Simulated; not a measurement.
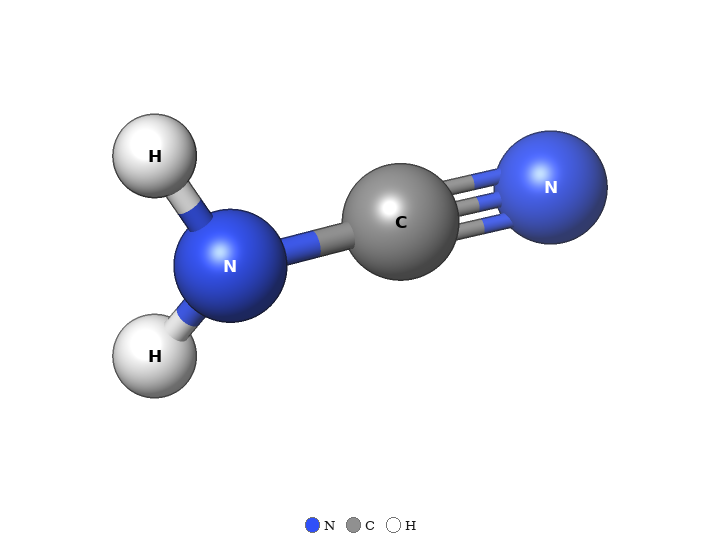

The picture shows the input geometry.

Input:

```yaml
crystal:
  periodic: [false, false, false]
  atoms:
    - {symbol: N, position_ang: [0.456484, -1.285643, 1.337247]}
    - {symbol: C, position_ang: [0.226273, -0.538662, 0.488084]}
    - {symbol: N, position_ang: [0.002624, 0.299221, -0.526994]}
    - {symbol: H, position_ang: [-0.889172, 0.190793, -0.985534]}
    - {symbol: H, position_ang: [0.253692, 1.260691, -0.354203]}
basis:
  gaussian: {orbitals: def2-SVP}
hamiltonian: {xc: {name: BLYP}, dispersion: d3bjatm}
md: {timestep: 0.5 fs, n_steps: 20, ensemble: nvt_nose_hoover, temperature: 700, initial_velocities: maxwell_boltzmann, seed: 824}
```

Command:

```sh
dft run in.yaml --threads 4 --pin off --events-out ev --progress --plain --max-ram 10444MiB
```

Result (its end):

```
mean field -4044.36808083 eV, -148.6277855993 hartree, gradient 1.6e-5 eV, S^2 0.000000; 1 other end points of the search recorded, 0 dependent functions left out
the calculation of the forces begins
reference -4044.36829699 eV, -148.6277935430 hartree; 11, 11 occupied and 41, 41 virtual orbitals, 618 factors
md step    20: t =    10.00 fs  T =   412.3 K  F+E_penalty+E_count = -4044.49253411 eV  E_kin = 0.159901 eV  conserved = -4044.33308321 eV  (27 SCF iters)
Total energy: -4044.49275027 eV, -148.6323671169 hartree
Atom 0 at     0.444045    -1.321331     1.379279 Å, force    -0.277913     1.868978    -2.383951 eV/Å
Atom 1 at     0.268358    -0.543160     0.472547 Å, force     0.134095    -0.525957     1.575813 eV/Å
Atom 2 at    -0.021929     0.340563    -0.542465 Å, force     1.249841    -1.744988     1.398328 eV/Å
Atom 3 at    -0.874495     0.115365    -0.990910 Å, force    -1.362304    -0.062809    -0.914922 eV/Å
Atom 4 at     0.251593     1.311152    -0.532778 Å, force     0.256282     0.464775     0.324733 eV/Å
Dipole moment:    -0.290900     0.661203    -0.594346 e Å
```

Self-consistency was reached.

Cost: a run of the calculation behind this (5 atoms in its input) took 9 s of wall time on 4 threads of Arm Neoverse N1. The host was shared, and the program was a development build.
